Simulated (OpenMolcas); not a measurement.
# Single-point calculation, with input and output: C3H8O (part 3 of 3)

C3H8O; CASSCF/ANO-RCC-VDZ, DKH2 (OpenMolcas 26.06). The geometry comes from this level: PBE0-D4/def2-TZVP.

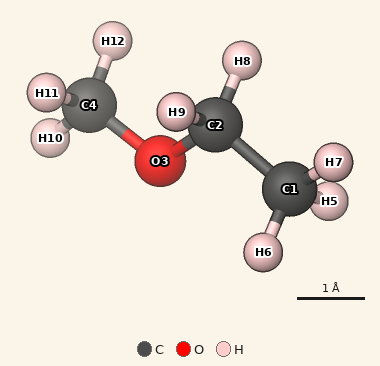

Figure 1. The structure (ball-and-stick view, seen at a tilt; atoms are numbered from 1 in the order of the input).

The program's output, continued:
```
                    **************************************
                    *    Valence Bond Angles / degree    *
                    **************************************
                          Atom centers                 Phi
                      2 C2       1 C1       5 H5       110.57
                      2 C2       1 C1       6 H6       110.56
                      2 C2       1 C1       7 H7       110.39
                      5 H5       1 C1       6 H6       108.28
                      5 H5       1 C1       7 H7       108.49
                      6 H6       1 C1       7 H7       108.49
                      1 C1       2 C2       3 O3       108.91
                      1 C1       2 C2       8 H8       110.60
                      1 C1       2 C2       9 H9       110.60
                      3 O3       2 C2       8 H8       109.88
                      3 O3       2 C2       9 H9       109.88
                      8 H8       2 C2       9 H9       106.96
                      2 C2       3 O3       4 C4       112.42
                      3 O3       4 C4      10 H10      107.73
                      3 O3       4 C4      11 H11      111.60
                      3 O3       4 C4      12 H12      111.60
                     10 H10      4 C4      11 H11      108.85
                     10 H10      4 C4      12 H12      108.84
                     11 H11      4 C4      12 H12      108.17

           ***************************************************************
           *              Valence Dihedral Angles / degree               *
           ***************************************************************
                    Atom centers                       Phi1     Phi2     Theta
           5 H5       1 C1       2 C2       8 H8        110.57   110.60   -60.91
           5 H5       1 C1       2 C2       9 H9        110.57   110.60  -179.21
           6 H6       1 C1       2 C2       8 H8        110.56   110.60   179.18
           6 H6       1 C1       2 C2       9 H9        110.56   110.60    60.88
           7 H7       1 C1       2 C2       8 H8        110.39   110.60    59.14
           7 H7       1 C1       2 C2       9 H9        110.39   110.60   -59.16
           3 O3       2 C2       1 C1       5 H5        108.91   110.57    59.94
           3 O3       2 C2       1 C1       6 H6        108.91   110.56   -59.96
           3 O3       2 C2       1 C1       7 H7        108.91   110.39   179.99
           1 C1       2 C2       3 O3       4 C4        108.91   112.42   179.98
           4 C4       3 O3       2 C2       8 H8        112.42   109.88   -58.73
           4 C4       3 O3       2 C2       9 H9        112.42   109.88    58.69
           2 C2       3 O3       4 C4      10 H10       112.42   107.73  -180.00
           2 C2       3 O3       4 C4      11 H11       112.42   111.60   -60.57
           2 C2       3 O3       4 C4      12 H12       112.42   111.60    60.59
--

            Nuclear Potential Energy            134.21973496 au

--- Stop Module: gateway /rc=_RC_ALL_IS_WELL_ ---

--- Start Module: seward ---

                                              &SEWARD

                       available to each process: 1.9 GB of memory, 1 thread

               SEWARD will generate:
                  Multipole Moment integrals up to order  2
                  Kinetic Energy integrals
                  Nuclear Attraction integrals (point charge)
                  One-Electron Hamiltonian integrals
                  Velocity integrals
                  Relativistic Douglas-Kroll-Hess integrals:
                    - Parametrization         : EXP
                    - DKH order of Hamiltonian: 2
                    - DKH order of Properties : 0
                         - multipole moment operators
                         - electric potential operators
                         - contact operators
                  Orbital angular momentum around (  0.2082   0.2859  -0.0442 )
                  Velocity quadrupole around (  0.2082   0.2859  -0.0442 )
                  Atomic mean-field integrals
                  RI decomposed two-electron repulsion integrals stored Cholesky style
                   - acCD auxiliary basis
                   - CD Threshold:   1.00E-04

                   Integrals are discarded if absolute value <: 1.00E-14
                   Integral cutoff threshold is set to       <: 1.00E-16

            Nuclear Potential Energy            134.21973496 au

      Basis set specifications :
      Symmetry species         a
      Basis functions           52

--- Stop Module: seward /rc=_RC_ALL_IS_WELL_ ---
--- Module seward spent 1 second ---

>>> COPY step2.RunFile RUNFIL2

--- Start Module: expbas ---

                                              &EXPBAS

                       available to each process: 1.9 GB of memory, 1 thread

 Header on input orbitals file:
* RASSCF average (pseudo-natural) orbitals

 Information from input runfile
           Number of symmetries    1
      Number of basis functions   28

 Information from expanded basis set runfile
           Number of symmetries    1
      Number of basis functions   52
 New orbitals have been built in file EXPORB
--- Stop Module: expbas /rc=_RC_ALL_IS_WELL_ ---

--- Start Module: rasscf ---

                                              &RASSCF

                       available to each process: 1.9 GB of memory, 1 thread

      Header of the ONEINT file:
      --------------------------

      OrdInt status: non-squared

      Cartesian coordinates in angstrom:
      -----------------------------------------------------
      No.  Label        X            Y            Z
      -----------------------------------------------------
       1   C1        -1.55240000   0.50430000   0.73380000
       2   C2        -0.42420000  -0.30790000   0.15200000
       3   O3         0.62640000   0.55690000  -0.19760000
       4   C4         1.71730000  -0.12400000  -0.74730000
       5   H5        -1.91380000   1.23440000   0.00710000
       6   H6        -1.21850000   1.04260000   1.62300000
       7   H7        -2.38390000  -0.14580000   1.01440000
       8   H8        -0.76440000  -0.86280000  -0.73700000
       9   H9        -0.06840000  -1.05440000   0.88010000
      10   H10        2.48220000   0.61450000  -0.98890000
      11   H11        2.13810000  -0.85270000  -0.03940000
      12   H12        1.43860000  -0.66010000  -1.66610000
      -----------------------------------------------------
      Nuclear repulsion energy =  134.21973496

++    Wave function specifications:
      -----------------------------

      Number of closed shell electrons          28
      Number of electrons in active shells       6
      Max number of holes in RAS1 space          0
      Max nr of electrons in RAS3 space          0
      Number of inactive orbitals               14
      Number of active orbitals                  6
      Number of secondary orbitals              32
      Spin quantum number                      0.0
      State symmetry                             1
--

++    Orbital specifications:
      -----------------------

      Symmetry species                           1
                                                 a
      Frozen orbitals                            0
      Inactive orbitals                         14
      Active orbitals                            6
      RAS1 orbitals                              0
      RAS2 orbitals                              6
      RAS3 orbitals                              0
      Secondary orbitals                        32
      Deleted orbitals                           0
      Number of basis functions                 52
--

++    CI expansion specifications:
      ----------------------------

      Number of CSFs                           175
      Number of spin combinations              210
      Number of determinants                   400
      Number of root(s) required                 1
      Root chosen for geometry opt.              1
      CI root used                               1

      highest root included in the CI            1
      max. size of the explicit Hamiltonian    175
--

++    Optimization specifications:
      ----------------------------

      RASSCF algorithm: LK RI/DF
      Maximum number of macro iterations       200
      Maximum number of SX iterations          100
      Threshold for RASSCF energy            1.000E-08
      Threshold for max MO rotation          1.000E-01
      Threshold for max BLB element          1.000E-04
      Level shift parameter                  5.000E-01
      Make Quasi-Newton update
--

      The MO-coefficients are taken from the file:
      step2.ExpOrb
      Title:Basis set expanded orbital file EXPORB

      Total molecular charge    0.00

      ************************************************************************************************************************
      *                                            Wave function control section                                             *
      ************************************************************************************************************************

                                         RASSCF iterations: Energy and convergence statistics
                                         ----------------------------------------------------

          iter iter root      energy       change     param      element    value   shift minimum  type update hh:mm:ss
 Nr of preliminary CI iterations:   1
        1   1   15    1  -193.02612909    0.00E+00   5.28E-02    6  29 1  2.14E-01*  0.00   0.00    SX    NO    0:00:00
        2   1   12    1  -193.19563770   -1.70E-01* -2.78E-02    6  29 1  4.10E-02*  0.00   0.00    SX    NO    0:00:00
        3   1   13    1  -193.21048234   -1.48E-02*  1.40E-02   14  40 1  1.99E-02*  0.00   0.00    SX    NO    0:00:00
        4   1   12    1  -193.21211530   -1.63E-03*  6.73E-03    5  21 1  1.01E-02*  0.00   0.00    SX    NO    0:00:00
        5   1   12    1  -193.21241727   -3.02E-04*  4.14E-03   14  40 1  6.30E-03*  0.00   0.84    QN   YES    0:00:00
        6   1   10    1  -193.21252394   -1.07E-04*  2.38E-03   14  40 1  1.06E-03*  0.00   1.23    QN   YES    0:00:00
        7   1    9    1  -193.21253193   -7.99E-06*  1.37E-03    6  22 1  1.64E-04*  0.00   1.09    QN   YES    0:00:00
        8   1    8    1  -193.21253274   -8.10E-07* -1.32E-03   13  37 1  1.23E-04*  0.00   1.40    QN   YES    0:00:00
        9   1    7    1  -193.21253304   -3.06E-07*  4.17E-04   13  21 1  5.23E-05   0.00   1.21    QN   YES    0:00:00
       10   1    7    1  -193.21253309   -4.34E-08*  1.41E-04   13  37 1 -2.19E-05   0.00   1.33    QN   YES    0:00:00
       11   1    6    1  -193.21253310   -8.02E-09  -5.82E-05   13  37 1 -7.87E-06   0.00   1.24    QN   YES    0:00:00
      Convergence after 11 iterations
       12   1    6    1  -193.21253310   -1.32E-09  -5.82E-05   12  28 1  3.11E-06   0.00   1.24    QN   YES    0:00:00

      ************************************************************************************************************************
                                                      Wave function printout:
                       occupation of active orbitals, and spin coupling of open shells (u,d: Spin up or down)
      ************************************************************************************************************************

      Note: transformation to natural orbitals
      has been made, which may change the order of the CSFs.

      printout of CI-coefficients larger than  0.05 for root  1
      energy=    -193.212533
      conf/sym  111111     Coeff  Weight
             1  222000  -0.98505 0.97032
            13  220020   0.06242 0.00390
            21  2ud0ud   0.05587 0.00312
            27  u2d0ud   0.05382 0.00290

      Natural orbitals and occupation numbers for root  1
      sym 1:   1.982432   1.981291   1.976311   0.018165   0.021414   0.020388

      ************************************************************************************************************************
      *                                                    Final results                                                     *
      ************************************************************************************************************************

++    Final optimization conditions:
      ------------------------------

      Average CI energy                            -193.21253310
      RASSCF energy for state  1                   -193.21253310
      Super-CI energy                                -0.00000000
      RASSCF energy change                           -0.00000000
      Max change in MO coefficients               7.339E-05
      Max non-diagonal density matrix element    -5.818E-05
      Maximum BLB matrix element                  3.107E-06
      (orbital pair  12,  28 in symmetry   1)
      Norm of electronic gradient            1.346E-05
--

      Final state energy(ies):
      ------------------------

::    RASSCF root number  1 Total energy:   -193.21253310
      Von Neumann Entropy (Root   1) =  0.24217

      Mulliken population analysis for root number:  1
      -----------------------------------------------

++    Molecular charges:
      ------------------

      Mulliken charges per centre
      ---------------------------

                C1      C2      O3      C4      H5      H6      H7      H8      H9      H10     H11     H12
      Total    6.2184  5.8638  8.5225  5.9572  0.9032  0.9195  0.9233  0.9525  0.9528  0.9103  0.9383  0.9383

      N-E     -0.2184  0.1362 -0.5225  0.0428  0.0968  0.0805  0.0767  0.0475  0.0472  0.0897  0.0617  0.0617

      Total electronic charge=   34.000000

      Total            charge=   -0.000000
--

      Expectation values of various properties for root number:  1
      -----------------------------------------------------------

++    Molecular properties:
      ---------------------

      Charge (e):
                      =   -0.0000
      Dipole Moment (debye):
      Origin of the operator (angstrom)=    0.1101    0.1513   -0.0234
                   X= -3.0431E-02               Y= -1.9734E+00               Z= -2.1980E-01           Total=  1.9858E+00
      Quadrupole Moment (debye*angstrom):
      Origin of the operator (angstrom)=    0.1101    0.1513   -0.0234
                  XX= -2.4610E+01              XY= -8.5504E-01              XZ= -1.2714E+00              YY= -2.8467E+01
                  YZ=  2.3345E-01              ZZ= -2.6752E+01
      In traceless form (debye*angstrom)
                  XX=  2.9996E+00              XY= -1.2826E+00              XZ= -1.9071E+00              YY= -2.7859E+00
                  YZ=  3.5018E-01              ZZ= -2.1369E-01
--

      LoProp population analysis for root number:  1
      -----------------------------------------------

++    LoProp analysis:
      ----------------

++    Static properties:
      ------------------

      LoProp Charges per center

                   C1       C2       O3       C4       H5       H6       H7       H8       H9       H10
      Nuclear      6.0000   6.0000   8.0000   6.0000   1.0000   1.0000   1.0000   1.0000   1.0000   1.0000
      Electronic  -6.2763  -5.9400  -8.4285  -6.0693  -0.8977  -0.8966  -0.9082  -0.9276  -0.9277  -0.8846

      Total       -0.2763   0.0600  -0.4285  -0.0693   0.1023   0.1034   0.0918   0.0724   0.0723   0.1154

                   H11      H12
      Nuclear      1.0000   1.0000
      Electronic  -0.9218  -0.9218

      Total        0.0782   0.0782
--

      Natural Bond Order analysis for root number:  1

++    Natural Bond Order analysis
      ---------------------------
      Based on LoProp computed density
      -------------------------------------------------------------------------------------
      Atom A       Atom B       Bond Order
      -------------------------------------------------------------------------------------
      NBO located      0.999 non-bonded electrons on atom C1
      NBO located      0.999 non-bonded electrons on atom C2
      NBO located      1.000 non-bonded electrons on atom O3
      NBO located      0.999 non-bonded electrons on atom C4
      The remaining   15.929 electrons are to be considered as diffuse
--

--

      Average orbitals are written to the RASORB file
      Natural orbitals for root   1 are written to the RASORB.1 file
      Spin density orbitals for root   1 are written to the SPDORB.1 file

--- Stop Module: rasscf /rc=_RC_ALL_IS_WELL_ ---
--- Module rasscf spent 1 second ---

.##################.
.# Happy landing! #.
.##################.

    Timing: Wall=6.98 User=5.55 System=1.20
```

The run was set up as follows.

Input file:
```
&gateway
  coord
  12
  angstrom
  C       -1.552400       0.504300       0.733800
  C       -0.424200      -0.307900       0.152000
  O        0.626400       0.556900      -0.197600
  C        1.717300      -0.124000      -0.747300
  H       -1.913800       1.234400       0.007100
  H       -1.218500       1.042600       1.623000
  H       -2.383900      -0.145800       1.014400
  H       -0.764400      -0.862800      -0.737000
  H       -0.068400      -1.054400       0.880100
  H        2.482200       0.614500      -0.988900
  H        2.138100      -0.852700      -0.039400
  H        1.438600      -0.660100      -1.666100
  basis = ANO-RCC-MB
  group = NoSym

&seward

&rasscf
  fileorb = $CurrDir/step1.ScfOrb
  alter = 3
  1 8 15
  1 9 16
  1 18 27
  spin = 1
  nactel = 6 0 0
  inactive = 14
  ras2 = 6
  orblisting = Nothing
>>> COPY $Project.RunFile RUNFIL1
>>> COPY $Project.RasOrb INPORB

&gateway
  coord
  12
  angstrom
  C       -1.552400       0.504300       0.733800
  C       -0.424200      -0.307900       0.152000
  O        0.626400       0.556900      -0.197600
  C        1.717300      -0.124000      -0.747300
  H       -1.913800       1.234400       0.007100
  H       -1.218500       1.042600       1.623000
  H       -2.383900      -0.145800       1.014400
  H       -0.764400      -0.862800      -0.737000
  H       -0.068400      -1.054400       0.880100
  H        2.482200       0.614500      -0.988900
  H        2.138100      -0.852700      -0.039400
  H        1.438600      -0.660100      -1.666100
  basis = ANO-RCC-VDZ
  group = NoSym
  ricd

&seward
>>> COPY $Project.RunFile RUNFIL2

&expbas

&rasscf
  fileorb = $Project.ExpOrb
  spin = 1
  nactel = 6 0 0
  inactive = 14
  ras2 = 6
  orblisting = Nothing
  orbappear = Compact
```

Command:
```bash
export MOLCAS_MEM=1860
pymolcas step2.inp > step2.log
```

Key numbers:

| quantity | value |
| --- | --- |
| outcome | converged |
| total energy | −193.212533 hartree |
| CASSCF energy | −193.212533 hartree |
| basis functions | 52 |
| hardware | 1 thread of Intel Xeon (Sapphire Rapids), 16 GiB of memory available, shared host |
| wall time | 7.5 s |
| peak memory | 0.38 GiB |

Also noted for this run: an active orbital turned away from the chosen space.
